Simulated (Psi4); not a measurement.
**Run report: COP (charge −1), excited-state calculation**

System: COP, charge −1.
Method: TDDFT (wB97X)/def2-TZVPD, RKS (Psi4 1.11).

The geometry comes from this level: GFN2-xTB.

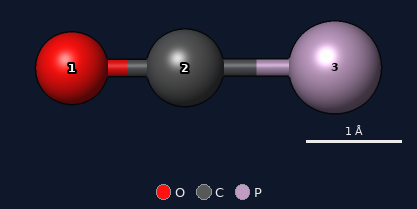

The input geometry (ball-and-stick view, seen on its broad side; atoms are numbered from 1 in the order of the input). Bond lengths as drawn: C–O 1.19 Å and C–P 1.58 Å.

## Input file (cop.inp)
```python
memory 1.6 GB

molecule system {
  -1 1
  O      1.46877073     1.75302334     1.00021314
  C      0.14458295     0.17120919     0.09856811
  P     -1.61335368    -1.92421363    -1.09878126
  units au
  symmetry c1
}

set {
  basis                def2-TZVPD
  reference            rks
  puream               true
  scf_type             pk
  dft_radial_points    99
  dft_spherical_points 590
  save_jk              true
}

from psi4.driver.procrouting.response.scf_response import tdscf_excitations
result, w = energy("wb97x", return_wfn=True)
states = tdscf_excitations(w, states=2, tda=False)
```

Command:
```bash
psi4 cop.inp cop.out -n 1
```

## Output
```
Psi4 1.11 release

   => Loading Basis Set <=

    Name: DEF2-TZVPD
    Role: ORBITAL
    Keyword: BASIS

         ---------------------------------------------------------
                                   SCF
                              RKS Reference
                        1 Threads,   1525 MiB Core
         ---------------------------------------------------------

  ==> Geometry <==

    Molecular point group: c1
    Full point group: Cs

    Geometry (in Bohr), charge = -1, multiplicity = 1:

       Center              X                  Y                   Z               Mass
    ------------   -----------------  -----------------  -----------------  -----------------
         O            2.280222556405     2.257904064162    -0.000000000000    15.994914619570
         C            0.681344801083     0.672923633526    -0.000000000000    12.000000000000
         P           -1.441481429301    -1.426693545654     0.000000000000    30.973761998420

  Running in c1 symmetry.

  Rotational constants: A = 3127972.50034  B =      0.19860  C =      0.19860 [cm^-1]
  Rotational constants: A = 93774256443.25201  B =   5953.92052  C =   5953.92015 [MHz]
  Nuclear repulsion =   74.376985864542007

  Charge       = -1
  Multiplicity = 1
  Electrons    = 30
  Nalpha       = 15
  Nbeta        = 15

  ==> Algorithm <==

  SCF Algorithm Type is PK.
  DIIS enabled.
  MOM disabled.
  Fractional occupation disabled.
  Guess Type is SAD.
  Energy threshold   = 1.00e-06
  Density threshold  = 1.00e-06
  Integral threshold = 1.00e-12

  ==> Primary Basis <==

  Basis Set: DEF2-TZVPD
    Blend: DEF2-TZVPD
    Number of shells: 42
    Number of basis functions: 120
    Number of Cartesian functions: 138
    Spherical Harmonics?: true
    Max angular momentum: 3

  ==> DFT Potential <==

   => LibXC <=

    Version 7.1.2

   => Composite Functional: WB97X <=

    wB97X Hyb-GGA Exchange-Correlation Functional

    Deriv               =              1
    GGA                 =           TRUE
    Meta                =          FALSE

    Exchange Hybrid     =           TRUE
    MP2 Hybrid          =          FALSE

   => Exchange-Correlation Functionals <=

    1.0000   wB97X range-separated functional

   => Exact (HF) Exchange <=

    0.8423            HF,LR [omega = 0.3000]
    0.1577               HF

   => LibXC Density Thresholds  <==

    XC_HYB_GGA_XC_WB97X:  1.00E-14

   => Molecular Quadrature <=

    Radial Scheme          =       TREUTLER
    Pruning Scheme         =           NONE
    Nuclear Scheme         =       TREUTLER

    Blocking Scheme        =         OCTREE
    BS radius alpha        =              1
    Pruning alpha          =              1
    Radial Points          =             99
    Spherical Points       =            590
    Total Points           =         170123
    Total Blocks           =           1347
    Max Points             =            256
    Max Functions          =            118
    Weights Tolerance      =       1.00E-15

  ==> Integral Setup <==

  Using in-core PK algorithm.
   Calculation information:
      Number of atoms:                   3
      Number of AO shells:              42
      Number of primitives:             74
      Number of atomic orbitals:       138
      Number of basis functions:       120

      Integral cutoff                 1.00e-12
      Number of threads:                 1

  Performing in-core PK
  Using 79072290 doubles for integral storage.
  We computed 384960 shell quartets total.
  Whereas there are 408156 unique shell quartets.

  Computing range-separated integrals for PK
  We computed 384960 wK shell quartets total.
  Whereas there are 408156 wK unique shell quartets.

  ==> DiskJK: Disk-Based J/K Matrices <==

    J tasked:                  Yes
    K tasked:                  Yes
    wK tasked:                 Yes
    Omega:               3.000E-01
    Memory [MiB]:             1029
    Schwarz Cutoff:          1E-12

  Cached 20.0% of DFT collocation blocks in 0.093 [GiB].

  Minimum eigenvalue in the overlap matrix is 1.0491050177E-04.
  Reciprocal condition number of the overlap matrix is 1.4758373970E-05.
    Using symmetric orthogonalization.

  ==> Pre-Iterations <==

  SCF Guess: Superposition of Atomic Densities via on-the-fly atomic UHF (no occupation information).

   -------------------------
    Irrep   Nso     Nmo
   -------------------------
     A        120     120
   -------------------------
    Total     120     120
   -------------------------

  ==> Iterations <==

                        Total Energy        Delta E     RMS |[F,P]|

   @RKS iter SAD:  -453.92760201021855   -4.53928e+02   0.00000e+00
   @RKS iter   1:  -454.54023251939736   -6.12631e-01   5.73486e-03 ADIIS/DIIS
   @RKS iter   2:  -454.44382036838419    9.64122e-02   7.05634e-03 ADIIS/DIIS
   @RKS iter   3:  -454.72297137208062   -2.79151e-01   1.29376e-03 ADIIS/DIIS
   @RKS iter   4:  -454.73195503565091   -8.98366e-03   2.39065e-04 ADIIS/DIIS
   @RKS iter   5:  -454.73229602254901   -3.40987e-04   1.39611e-04 ADIIS/DIIS
   @RKS iter   6:  -454.73244679168494   -1.50769e-04   3.03660e-05 DIIS
   @RKS iter   7:  -454.73246015711214   -1.33654e-05   6.47230e-06 DIIS
   @RKS iter   8:  -454.73246133252337   -1.17541e-06   1.32259e-06 DIIS
   @RKS iter   9:  -454.73246138096806   -4.84447e-08   2.82149e-07 DIIS
  Energy and wave function converged.

  ==> Post-Iterations <==

   Electrons on quadrature grid:
      Ntotal   =   29.9999999974 ; deviation = -2.645e-09

    Orbital Energies [Eh]
    ---------------------

    Doubly Occupied:

       1A    -76.782748     2A    -19.003768     3A    -10.131939
       4A     -6.378832     5A     -4.538185     6A     -4.535329
       7A     -4.535329     8A     -0.985733     9A     -0.585810
      10A     -0.396764    11A     -0.320615    12A     -0.320615
      13A     -0.241323    14A     -0.093694    15A     -0.093694

    Virtual:

      16A      0.206128    17A      0.245404    18A      0.258559
      19A      0.258559    20A      0.270458    21A      0.289280
      22A      0.289280    23A      0.357331    24A      0.363785
      25A      0.363785    26A      0.396111    27A      0.416011
      28A      0.416011    29A      0.481553    30A      0.497548
      31A      0.497548    32A      0.527827    33A      0.537084
      34A      0.537085    35A      0.575936    36A      0.575936
      37A      0.603657    38A      0.670180    39A      0.726068
      40A      0.726069    41A      0.731499    42A      0.731500
      43A      0.734248    44A      0.770663    45A      0.770664
      46A      0.777392    47A      0.777392    48A      0.920002
      49A      0.936061    50A      0.936061    51A      0.964379
      52A      1.091888    53A      1.132943    54A      1.163345
      55A      1.163345    56A      1.173768    57A      1.173768
      58A      1.259910    59A      1.392974    60A      1.441545
      61A      1.441546    62A      1.674112    63A      1.703720
      64A      1.703720    65A      1.715329    66A      1.715332
      67A      1.813684    68A      1.813684    69A      1.820114
      70A      1.820114    71A      1.839997    72A      1.839997
      73A      1.890293    74A      1.995898    75A      1.995898
      76A      2.097067    77A      2.097067    78A      2.125618
      79A      2.238493    80A      2.238494    81A      2.300751
      82A      2.577096    83A      2.668149    84A      2.736772
      85A      2.736774    86A      2.984570    87A      2.992104
      88A      2.992104    89A      3.298752    90A      3.298754
      91A      3.309662    92A      3.309663    93A      3.395210
      94A      3.395210    95A      3.569555    96A      3.569555
      97A      3.608971    98A      3.764061    99A      4.106675
     100A      4.106677   101A      4.708038   102A      4.982350
     103A      5.457038   104A      5.457038   105A      5.812710
     106A      5.812711   107A      6.621866   108A      6.621867
     109A      6.747981   110A      6.747981   111A      6.794687
     112A      7.164890   113A      7.164890   114A      7.471151
     115A      7.677142   116A      7.677142   117A      8.293486
     118A     15.727747   119A     23.139601   120A     44.228574

    Final Occupation by Irrep:
              A
    DOCC [    15 ]
    NA   [    15 ]
    NB   [    15 ]

  @RKS Final Energy:  -454.73246138096806

   => Energetics <=

    Nuclear Repulsion Energy =             74.3769858645420072
    One-Electron Energy =                -781.5672613478318453
    Two-Electron Energy =                 280.1815087086543485
    DFT Exchange-Correlation Energy =     -27.7236946063325753
    Empirical Dispersion Energy =           0.0000000000000000
    VV10 Nonlocal Energy =                  0.0000000000000000
    Total Energy =                       -454.7324613809680613

Computation Completed

Properties will be evaluated at   0.000000,   0.000000,   0.000000 [a0]

Properties computed using the SCF density matrix

 Multipole Moments:

 ------------------------------------------------------------------------------------
     Multipole            Electronic (a.u.)      Nuclear  (a.u.)        Total (a.u.)
 ------------------------------------------------------------------------------------

 L = 1.  Multiply by 2.5417464519 to convert [e a0] to [Debye]
 Dipole X            :         -0.5610623            0.7076278            0.1465656
 Dipole Y            :         -0.5549615            0.7003711            0.1454096
 Dipole Z            :         -0.0000000           -0.0000000           -0.0000000
 Magnitude           :                                                    0.2064592

 ------------------------------------------------------------------------------------

	total time  =          9 seconds =       0.15 minutes

******************************************************************************************
**********                               WARNING                                **********
**********       The names of excited state variables changed between 1.5       **********
**********     and 1.6. For a quick solution, remove the symmetry specifier     **********
**********   from the variable name. For full details, see 'Notes on Psivars'   **********
**********                        in the documentation.                         **********
******************************************************************************************

         ---------------------------------------------------------
                         TDSCF excitation energies
         ---------------------------------------------------------

  ==> Options <==

     Residual threshold  : 1.0000e-04
     Initial guess       : denominators
     Reference           : RHF
     Solver type         : RPA (Hamiltonian)

  ==> Requested Excitations <==

      2 singlet states with A symmetry

  ==> Seeking the lowest 2 singlet states with A symmetry

                        Generalized Hamiltonian Solver

  ==> Options <==

    Max number of iterations        = 60
    Eigenvector tolerance           = 1.0000e-04
    Max number of expansion vectors = 400

  => Iterations <=
                              Max[D[value]]     Max[|R|]   # vectors
  HamiltonianSolver iter   1:   1.67343e-01  8.90556e-02      8
  HamiltonianSolver iter   2:   9.61103e-03  3.39503e-02     12
  HamiltonianSolver iter   3:   1.18761e-03  1.60834e-02     16
  HamiltonianSolver iter   4:   1.53408e-04  6.93559e-03     20
  HamiltonianSolver iter   5:   1.79486e-05  3.15668e-03     24
  HamiltonianSolver iter   6:   1.81217e-06  7.67911e-04     28
  HamiltonianSolver iter   7:   1.77479e-07  7.21700e-04     32
  HamiltonianSolver iter   8:   3.38427e-03  1.76643e-01     36
  HamiltonianSolver iter   9:   3.79790e-03  3.99936e-02     40
  HamiltonianSolver iter  10:   2.00469e-04  1.78113e-02     44
  HamiltonianSolver iter  11:   1.20259e-04  2.04518e-02     48
  HamiltonianSolver iter  12:   5.66986e-05  5.82837e-03     52
  HamiltonianSolver iter  13:   3.39181e-06  1.25537e-03     54
  HamiltonianSolver iter  14:   1.00663e-07  1.98803e-04     56
  HamiltonianSolver iter  15:   2.80951e-09  4.74256e-05     58      Converged

******************************************************************************************
**********                               WARNING                                **********
**********  Length-gauge rotatory strengths are **NOT** gauge-origin invariant  **********
******************************************************************************************

                                    Excitation Energy         Total Energy        Oscillator Strength             Rotatory Strength
     #   Sym: GS->ES (Trans)        au              eV              au          au (length)    au (velocity)    au (length)    au (velocity)
    ---- -------------------- --------------- --------------- --------------- --------------- --------------- --------------- ---------------
     1        A->A (1 A)       0.14881         4.04930        -454.58365       0.0000          0.0000          0.0000          0.0000
     2        A->A (1 A)       0.15637         4.25510        -454.57609       0.0431          0.0685          0.0000          0.0000

Contributing excitations and de-excitations
Only contributions with abs(coeff) > 1.00e-01 will be printed:

Excited State    1 (1 A):   0.14881 au   306.19 nm f = 0.0000
  Sums of squares: Xssq =  1.008821e+00; Yssq =  8.821431e-03; Xssq - Yssq =  1.000000e+00
     14a  ->  18a     0.346779 (12.026%)
     14a  ->  21a     0.601967 (36.236%)
     14a  ->  27a     0.142513 ( 2.031%)
     15a  ->  19a     0.346765 (12.025%)
     15a  ->  22a     0.601942 (36.233%)
     15a  ->  28a     0.142511 ( 2.031%)

Excited State    2 (1 A):   0.15637 au   291.38 nm f = 0.0431
  Sums of squares: Xssq =  1.000248e+00; Yssq =  2.482128e-04; Xssq - Yssq =  1.000000e+00
     15a  ->  16a    -0.872670 (76.155%)
     15a  ->  17a    -0.345180 (11.915%)
     15a  ->  20a     0.303265 ( 9.197%)
     15a  ->  26a    -0.146089 ( 2.134%)

******************************************************************************************
**********                               WARNING                                **********
**********       The names of excited state variables changed between 1.5       **********
**********     and 1.6. For a quick solution, remove the symmetry specifier     **********
**********   from the variable name. For full details, see 'Notes on Psivars'   **********
**********                        in the documentation.                         **********
******************************************************************************************

    Psi4 run time: 0:00:49.71
```

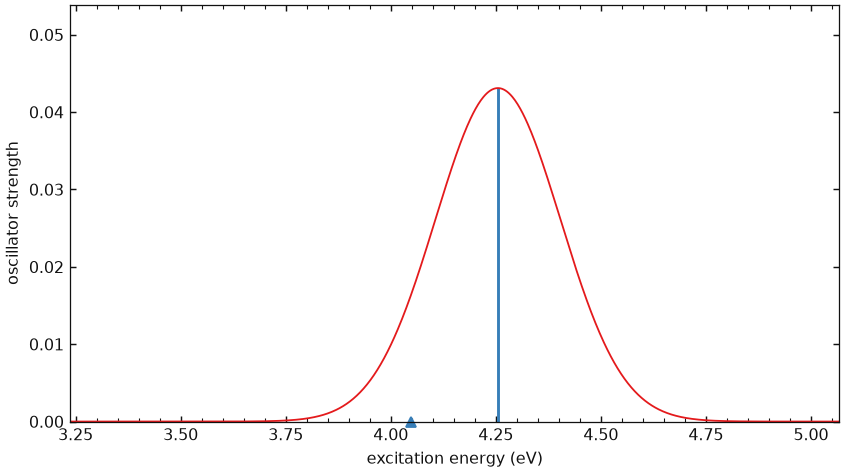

Computed excitations as sticks (degenerate states added up, dark ones marked on the axis), with a Gaussian envelope of 0.35 eV full width at half maximum, scaled to the tallest. Of the 2 states the lowest lies at 4.05 eV (f = 0.000); the strongest line is at 4.26 eV, or 291 nm (f = 0.043).

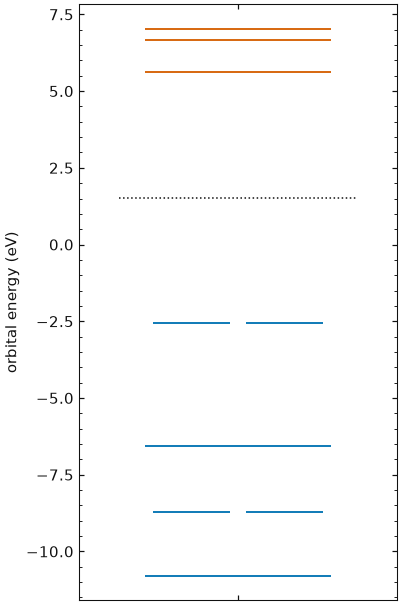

Orbital energies near the frontier; the dotted line parts filled from empty levels, and levels within 0.02 eV of each other stand side by side. Highest filled −2.55 eV, lowest empty 5.61 eV, 8.16 eV apart.

## Key numbers

| quantity | value |
| --- | --- |
| outcome | converged |
| total energy | −454.732461 hartree |
| basis functions | 120 |
| HOMO | −2.55 eV |
| LUMO | 5.61 eV |
| lowest excitation | 4.05 eV |
| hardware | 1 thread of Intel Xeon (Granite Rapids), 16 GiB of memory available, shared host |
| wall time | 51 s |
| peak memory | 0.92 GiB |
